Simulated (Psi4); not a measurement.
Run report: AlNH$_{3}$O (charge −1), single-point calculation

- system: AlNH$_{3}$O, charge −1
- method: CAM-B3LYP/def2-SVPD, RKS (Psi4 1.11)

The geometry was optimised with CAM-B3LYP/def2-SVPD.

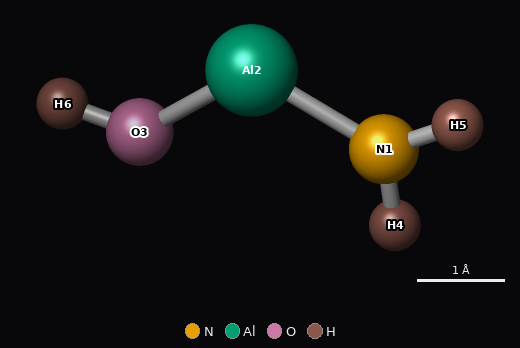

*The input geometry (ball-and-stick view, seen at a tilt; atoms are numbered from 1 in the order of the input). Sticks mark near contacts.*

Bond lengths as drawn: Al–N 1.78 Å, Al–O 1.72 Å, H–N 1.01 Å and H–O 0.96 Å.

Input (input.dat)
```
memory 1600 MB

molecule molecule1 {
  -1 1
  N     -0.933140     0.221026    -0.757128
  Al     0.595557     0.613831     0.064491
  O      1.203247    -0.614259     1.105141
  H     -1.430178    -0.654577    -0.638454
  H     -1.421496     0.830946    -1.398959
  H      2.002032    -0.599838     1.632868
  units angstrom
  symmetry c1
}


E, wfn = energy('cam-b3lyp/def2-SVPD', return_wfn=True)
print_variables()
```

Hardware: 1 thread of Intel Xeon (Sapphire Rapids), 32 GiB of memory available, shared host.

Launched with:
```bash
psi4 -i input.dat -o output.dat -n 1
```

Output
```
Psi4 1.11 release

   => Loading Basis Set <=

    Name: DEF2-SVPD
    Role: ORBITAL
    Keyword: BASIS

         ---------------------------------------------------------
                                   SCF
                              RKS Reference
                        1 Threads,   1525 MiB Core
         ---------------------------------------------------------

  ==> Geometry <==

    Molecular point group: c1
    Full point group: C1

    Geometry (in Angstrom), charge = -1, multiplicity = 1:

       Center              X                  Y                   Z               Mass
    ------------   -----------------  -----------------  -----------------  -----------------
         N           -1.289651464737     0.064278088368    -0.897235528475    14.003074004430
         AL           0.239045535263     0.457083088368    -0.075616528475    26.981538530000
         O            0.846735535263    -0.771006911632     0.965033471525    15.994914619570
         H           -1.786689464737    -0.811324911632    -0.778561528475     1.007825032230
         H           -1.778007464737     0.674198088368    -1.539066528475     1.007825032230
         H            1.645520535263    -0.756585911632     1.492760471525     1.007825032230

  Running in c1 symmetry.

  Rotational constants: A =      1.15564  B =      0.21255  C =      0.17953 [cm^-1]
  Rotational constants: A =  34645.10866  B =   6371.96020  C =   5382.08262 [MHz]
  Nuclear repulsion =   93.094321583681136

  Charge       = -1
  Multiplicity = 1
  Electrons    = 32
  Nalpha       = 16
  Nbeta        = 16

  ==> Algorithm <==

  SCF Algorithm Type is DF.
  DIIS enabled.
  MOM disabled.
  Fractional occupation disabled.
  Guess Type is SAD.
  Energy threshold   = 1.00e-06
  Density threshold  = 1.00e-06
  Integral threshold = 1.00e-12

  ==> Primary Basis <==

  Basis Set: DEF2-SVPD
    Blend: DEF2-SVPD
    Number of shells: 39
    Number of basis functions: 91
    Number of Cartesian functions: 97
    Spherical Harmonics?: true
    Max angular momentum: 2

  ==> DFT Potential <==

   => LibXC <=

    Version 7.1.2

   => Composite Functional: CAM-B3LYP <=

    CAM-B3LYP Hyb-GGA Exchange-Correlation Functional

    Deriv               =              1
    GGA                 =           TRUE
    Meta                =          FALSE

    Exchange Hybrid     =           TRUE
    MP2 Hybrid          =          FALSE

   => Exchange Functionals <=

    0.3500         Becke 88 [omega = 0.3300]
    0.4600   Short-range recipe for B88 functional - erf [omega = 0.3300]

   => Exact (HF) Exchange <=

    0.4600            HF,LR [omega = 0.3300]
    0.1900               HF

   => Correlation Functionals <=

    0.1900   Vosko, Wilk & Nusair (VWN5)
    0.8100   Lee, Yang & Parr

   => LibXC Density Thresholds  <==

    XC_HYB_GGA_XC_CAM_B3LYP:  1.00E-14

   => Molecular Quadrature <=

    Radial Scheme          =       TREUTLER
    Pruning Scheme         =           NONE
    Nuclear Scheme         =       TREUTLER

    Blocking Scheme        =         OCTREE
    BS radius alpha        =              1
    Pruning alpha          =              1
    Radial Points          =             75
    Spherical Points       =            302
    Total Points           =         131609
    Total Blocks           =           1039
    Max Points             =            256
    Max Functions          =             90
    Weights Tolerance      =       1.00E-15

   => Loading Basis Set <=

    Name: (DEF2-SVPD AUX)
    Role: JKFIT
    Keyword: DF_BASIS_SCF

  ==> Integral Setup <==

  DFHelper Memory: AOs need 0.064 GiB; user supplied 0.819 GiB.
  SCF_SUBTYPE=INCORE selected. In-core MEM_DF algorithm will be used.
  Using in-core AOs.

  ==> MemDFJK: Density-Fitted J/K Matrices <==

    J tasked:                   Yes
    K tasked:                   Yes
    wK tasked:                  Yes
    Omega:                3.300E-01
    Memory [MiB]:               838
    Algorithm:                 Core
    Schwarz Cutoff:           1E-12
    Mask sparsity (%):       0.4589
    Fitting Condition:        1E-10

   => Auxiliary Basis Set <=

  Basis Set: (DEF2-SVPD AUX)
    Blend: DEF2-UNIVERSAL-JKFIT
    Number of shells: 106
    Number of basis functions: 336
    Number of Cartesian functions: 401
    Spherical Harmonics?: true
    Max angular momentum: 4

  Cached 100.0% of DFT collocation blocks in 0.299 [GiB].

  Minimum eigenvalue in the overlap matrix is 1.6741464676E-04.
  Reciprocal condition number of the overlap matrix is 2.3641752448E-05.
    Using symmetric orthogonalization.

  ==> Pre-Iterations <==

  SCF Guess: Superposition of Atomic Densities via on-the-fly atomic UHF (no occupation information).

   -------------------------
    Irrep   Nso     Nmo
   -------------------------
     A         91      91
   -------------------------
    Total      91      91
   -------------------------

  ==> Iterations <==

                           Total Energy        Delta E     RMS |[F,P]|

   @DF-RKS iter SAD:  -373.19710071689087   -3.73197e+02   0.00000e+00
   @DF-RKS iter   1:  -373.56291945058604   -3.65819e-01   1.18191e-02 DIIS/ADIIS
   @DF-RKS iter   2:  -372.75937044835086    8.03549e-01   1.86164e-02 DIIS/ADIIS
   @DF-RKS iter   3:  -374.07939288557486   -1.32002e+00   1.36689e-03 DIIS/ADIIS
   @DF-RKS iter   4:  -374.08113004290414   -1.73716e-03   1.26241e-03 DIIS/ADIIS
   @DF-RKS iter   5:  -374.08649151627645   -5.36147e-03   1.16350e-04 DIIS/ADIIS
   @DF-RKS iter   6:  -374.08656505692505   -7.35406e-05   3.21672e-05 DIIS
   @DF-RKS iter   7:  -374.08657263699115   -7.58007e-06   4.51374e-06 DIIS
   @DF-RKS iter   8:  -374.08657316922927   -5.32238e-07   1.51606e-06 DIIS
   @DF-RKS iter   9:  -374.08657319655396   -2.73247e-08   3.55673e-07 DIIS
  Energy and wave function converged.

  ==> Post-Iterations <==

   Electrons on quadrature grid:
      Ntotal   =   32.0000401258 ; deviation = 4.013e-05

    Orbital Energies [Eh]
    ---------------------

    Doubly Occupied:

       1A    -55.880577     2A    -19.004573     3A    -14.184999
       4A     -3.980231     5A     -2.537585     6A     -2.535352
       7A     -2.533864     8A     -0.845083     9A     -0.711836
      10A     -0.388225    11A     -0.361132    12A     -0.287178
      13A     -0.225739    14A     -0.205832    15A     -0.143448
      16A     -0.009702

    Virtual:

      17A      0.182016    18A      0.195427    19A      0.219316
      20A      0.232426    21A      0.249081    22A      0.252539
      23A      0.262898    24A      0.293323    25A      0.298154
      26A      0.312625    27A      0.334877    28A      0.338672
      29A      0.352493    30A      0.388004    31A      0.417532
      32A      0.419747    33A      0.432762    34A      0.443511
      35A      0.472662    36A      0.488390    37A      0.489693
      38A      0.535423    39A      0.555821    40A      0.565918
      41A      0.577437    42A      0.583301    43A      0.585526
      44A      0.625060    45A      0.637930    46A      0.678102
      47A      0.690515    48A      0.696086    49A      0.738441
      50A      0.785878    51A      0.797823    52A      0.811112
      53A      0.860612    54A      0.885140    55A      0.898767
      56A      0.937721    57A      1.010351    58A      1.074893
      59A      1.085578    60A      1.159976    61A      1.163972
      62A      1.275944    63A      1.285400    64A      1.326045
      65A      1.383338    66A      1.449502    67A      1.527487
      68A      1.596111    69A      1.775203    70A      1.821036
      71A      1.894085    72A      1.956020    73A      1.989375
      74A      2.049957    75A      2.079154    76A      2.141358
      77A      2.242570    78A      2.261978    79A      2.451917
      80A      2.569603    81A      2.625052    82A      2.794153
      83A      2.914879    84A      3.103178    85A      3.122226
      86A      3.177330    87A      3.292189    88A      3.427642
      89A      3.507109    90A      3.738934    91A      4.128092

    Final Occupation by Irrep:
              A
    DOCC [    16 ]
    NA   [    16 ]
    NB   [    16 ]

  @DF-RKS Final Energy:  -374.08657319655396

   => Energetics <=

    Nuclear Repulsion Energy =             93.0943215836811362
    One-Electron Energy =                -708.5178671877140459
    Two-Electron Energy =                 267.7471861413296779
    DFT Exchange-Correlation Energy =     -26.4102137338507035
    Empirical Dispersion Energy =           0.0000000000000000
    VV10 Nonlocal Energy =                  0.0000000000000000
    Total Energy =                       -374.0865731965539567

Computation Completed

Properties will be evaluated at   0.000000,   0.000000,   0.000000 [a0]

Properties computed using the SCF density matrix

 Multipole Moments:

 ------------------------------------------------------------------------------------
     Multipole            Electronic (a.u.)      Nuclear  (a.u.)        Total (a.u.)
 ------------------------------------------------------------------------------------

 L = 1.  Multiply by 2.5417464519 to convert [e a0] to [Debye]
 Dipole X            :          1.3161934           -2.0130504           -0.6968571
 Dipole Y            :          0.0148429           -1.2656276           -1.2507847
 Dipole Z            :          0.8742180           -0.6959169            0.1783011
 Magnitude           :                                                    1.4428664

 ------------------------------------------------------------------------------------

	total time  =          4 seconds =       0.07 minutes

  Variable Map:
  ----------------------------------------------------------------------------
  "CURRENT ENERGY"              =>    -374.086573196554
  "CURRENT REFERENCE ENERGY"    =>    -374.086573196554
  "DD SOLVATION ENERGY"         =>       0.000000000000
  "DFT FUNCTIONAL TOTAL ENERGY" =>    -374.086573196554
  "DFT TOTAL ENERGY"            =>    -374.086573196554
  "DFT VV10 ENERGY"             =>       0.000000000000
  "DFT XC ENERGY"               =>     -26.410213733851
  "GRID ELECTRONS ALPHA"        =>      16.000020062905
  "GRID ELECTRONS BETA"         =>      16.000020062905
  "GRID ELECTRONS TOTAL"        =>      32.000040125810
  "NUCLEAR REPULSION ENERGY"    =>      93.094321583681
  "ONE-ELECTRON ENERGY"         =>    -708.517867187714
  "PCM POLARIZATION ENERGY"     =>       0.000000000000
  "PE ENERGY"                   =>       0.000000000000
  "SCF ITERATION ENERGY"        =>    -374.086573196554
  "SCF ITERATIONS"              =>       9.000000000000
  "SCF TOTAL ENERGY"            =>    -374.086573196554
  "TWO-ELECTRON ENERGY"         =>     267.747186141330
  "XC GRID RADIAL POINTS"       =>      75.000000000000
  "XC GRID SPHERICAL POINTS"    =>     302.000000000000
  "XC GRID TOTAL POINTS"        =>  131609.000000000000

  Array Variable Map:
  ----------------------------------------------------------------------------
  "CURRENT DIPOLE"              =>      -0.696857052979 ... 0.178301103139 1 by 3
  "SCF DIPOLE"                  =>      -0.696857052979 ... 0.178301103139 1 by 3
  "SCF TOTAL ENERGIES"          =>    -373.197100716891 ... -374.086573196554 1 by 10

    Psi4 run time: 0:00:04.86
```

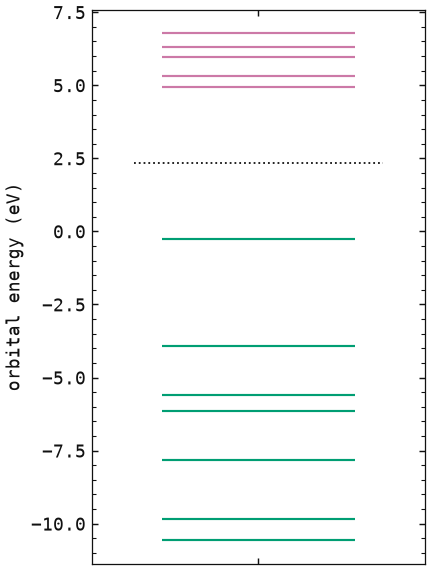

*Orbital energies near the frontier; the dotted line parts filled from empty levels, and levels within 0.02 eV of each other stand side by side.*

Highest filled −0.26 eV, lowest empty 4.95 eV, 5.21 eV apart.

Results in brief

| quantity | value |
| --- | --- |
| outcome | converged |
| total energy | −374.086573 hartree |
| basis functions | 91 |
| HOMO | −0.26 eV |
| LUMO | 4.95 eV |
| wall time | 6.3 s |
| peak memory | 0.57 GiB |
